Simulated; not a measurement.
Single-point calculation, with input and output: W

- system: W (slab, 5 atoms in the cell)
- method: DFT, LDA, all-electron LAPW, Dirac equation with spin-orbit coupling

It belongs to a series of runs on one base structure; here: spin-orbit coupling on, LAPW.

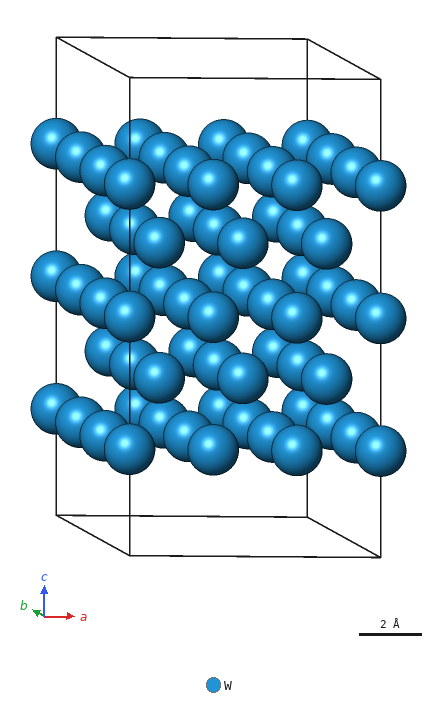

*The structure (spheres-only view of the 3 × 3 repeat of the cell, with the vacuum cut short, seen slightly off an axis).*

## The input
```yaml
crystal:
  lattice:
    - [2.7149357195, 0.0, 0.0]
    - [-0.9049785732, 2.5596659437, 0.0]
    - [0.0, 0.0, 24.8669]
  atoms:
    - { symbol: W, position: [0.0, 0.0, 0.3246951021] }
    - { symbol: W, position: [0.5, 0.5, 0.4106369042] }
    - { symbol: W, position: [0.0, 0.0, 0.5000000002] }
    - { symbol: W, position: [0.5, 0.5, 0.5893630965] }
    - { symbol: W, position: [0.0, 0.0, 0.6753048969] }
kpoints:
  mp_grid: { grid: [14, 14, 1] }
scf:
  occupations: { method: fermi_dirac, width: 0.1 }
hamiltonian:
  xc: lda
  pseudopotentials: { kind: all_electron, lapw: { basis_error: 0.001 } }
output:
  forces: true
  stress: true
  eigenvalues: true
efield:
  axis: 3
  amplitude: 0
  dipole_correction: true
magnetization:
  noncollinear: true
  spin_orbit: true
```

Launched with:
```bash
dft run input.yaml --threads 2 --pin off --max-ram 4096MiB --backend cpu --events-out ev --progress --plain --runs-dir out
```

## Log
```
LAPW: plane waves up to 9.062 Å⁻¹, error target 1.0e-3 eV per atom; Dirac's equation on spinors; W in spheres of 1.325 Å, 44 of its electrons in bands (how accurate: hamiltonian.pseudopotentials.lapw.basis_error, Limitations)
Engine: dft, x86_64-unknown-linux-gnu
Pseudopotentials: kind: all_electron
Pseudopotential: W, LAPW, valence charge 44, lapw/all_electron/dirac/gaussian/W, Dirac's equation, gaussian nucleus
Functional definition: SPW92
  exchange = slater_x
  correlation = pw_c
non-collinear run that drives no moment, with spin-orbit: no starting moment large enough to seed its density (crystal.atoms[].spin), no starting occupations that ask for one, no magnetisation constraint and no magnetic field, so the semilocal B_xc is pinned to zero
name one with --spill-dir DIR, on a local disk that has 1.74 GiB free on top of a fifth of its size, which is kept free (a 1 TiB disk: 206.54 GiB free)
with nothing else changed it takes a maximum of at least 5.09 GiB, with nothing to spare, and 5.59 GiB leaves up to a tenth: --max-ram 5.59GiB where that set the maximum, else more of the term that did, and with no share typed, where 5.59 GiB is over 0.88 of the host's memory or its container's limit, a share of 0.88 or more that holds the maximum too (--max-ram-frac F), where one does; The budget is ten elevenths of this run's memory maximum, which was set by `override`, `--max-ram`. Only more of that lifts it, as far as the next of its terms, where there is one: `probe`, the memory found free on the host or within its container's limit (plus what this process already holds); `hard-limit-fraction`, `--max-ram-frac`'s share of the host's memory or its container's limit, at most the whole. Or run on fewer --threads (every phase holds memory for each worker), or reduce the deck (k-points, bands, cutoff, basis.xc_grid; a resume cannot: its deck is fixed); --dry-run prints the memory plan (there is none under scf.eigensolver.kind: dense, nor of a phonons: deck that is refused for the q-mesh of its integrals; under relax.cell it leaves out what runs after the relaxation; the manual's page Python interface lists what else it leaves out, under The engine at run.memory_plan())
```

## Outcome

```csv
quantity,value
outcome,refused by the program
hardware,"2 threads of Intel Xeon (Granite Rapids), 64 GiB of memory available, shared host"
```

The program refused the input: “memory limit exceeded: the `scf loop` phase needs 5.08 GiB against the run's memory maximum of 4.00 GiB; largest carriers: full-potential states 2.00 GiB, wavefunctions 1.45 GiB, full-potential basis 0.59 GiB, eigensolver slots 0.43 GiB, unmodelled-tail allowance 0.30 GiB …”

Cost: the run behind this (5 atoms in its input) lasted 0.22 s of wall time on 2 threads of Intel Xeon 6975P-C (Granite Rapids). The machine was shared, and the program was a development build.
